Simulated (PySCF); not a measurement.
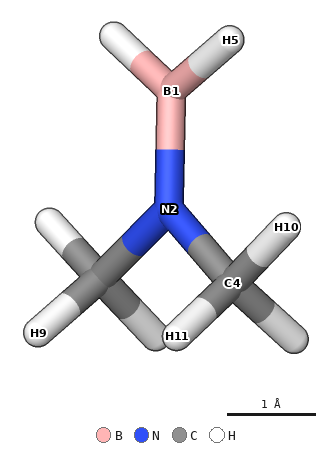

C₂H₈BN, before the relaxation. The picture is a stick view, seen from a free direction.

The start comes from GFN2-xTB. Its atoms were then displaced at random by about 0.01 Å.

Method: PBE0-D3(BJ)/def2-SVP geometry optimisation, gas phase in PySCF.

```xyz
12

B    -0.8200    1.1397    0.6799
N    -0.1174    0.1503    0.0859
C     1.3084    0.0505    0.1340
C    -0.6582   -0.9342   -0.6645
H    -2.0108    1.1562    0.5658
H    -0.2826    2.0138    1.2613
H     1.6397   -0.8882    0.6194
H     1.7542    0.8873    0.7072
H     1.7536    0.0760   -0.8468
H    -1.7755   -0.8388   -0.6755
H    -0.3226   -0.9443   -1.6804
H    -0.4290   -1.8965   -0.1953
```

### What does the optimiser find from here?

C4 moves most after the best rigid fit: 0.043 Å. Largest moves by element: C 0.043 Å, H 0.042 Å, N 0.025 Å, B 0.025 Å. Some distances before and after: B1–N2 1.351 → 1.391 Å, C4–H11 1.070 → 1.104 Å, B1–H6 1.179 → 1.210 Å, C3–H9 1.077 → 1.105 Å. Bond angles that change, for instance: C3–N2–C4 110.1° → 113.6°, B1–N2–C4 126.3° → 123.2°, H5–B1–H6 119.4° → 121.9°. The energy falls by 0.146 eV in 4 geometry steps. Cost: 18 s on 1 thread of Intel(R) Xeon(R) Processor @ 2.70GHz (shared host).

Step by step:

| step | E − E(0), eV |
| --- | --- |
| 0 | 0.0000 |
| 1 | -0.1423 |
| 2 | -0.1460 |
| 3 | -0.1461 |
| 4 | -0.1462 |

Final geometry:

```xyz
12

B    -0.8350    1.1574    0.6720
N    -0.0976    0.1375    0.0793
C     1.3434    0.0599    0.1485
C    -0.6997   -0.9460   -0.6621
H    -2.0406    1.1478    0.5680
H    -0.2520    2.0280    1.2774
H     1.6688   -0.8794    0.6305
H     1.7384    0.9039    0.7269
H     1.7929    0.0841   -0.8603
H    -1.7905   -0.8332   -0.6743
H    -0.3363   -0.9652   -1.7050
H    -0.4520   -1.9232   -0.2099
```
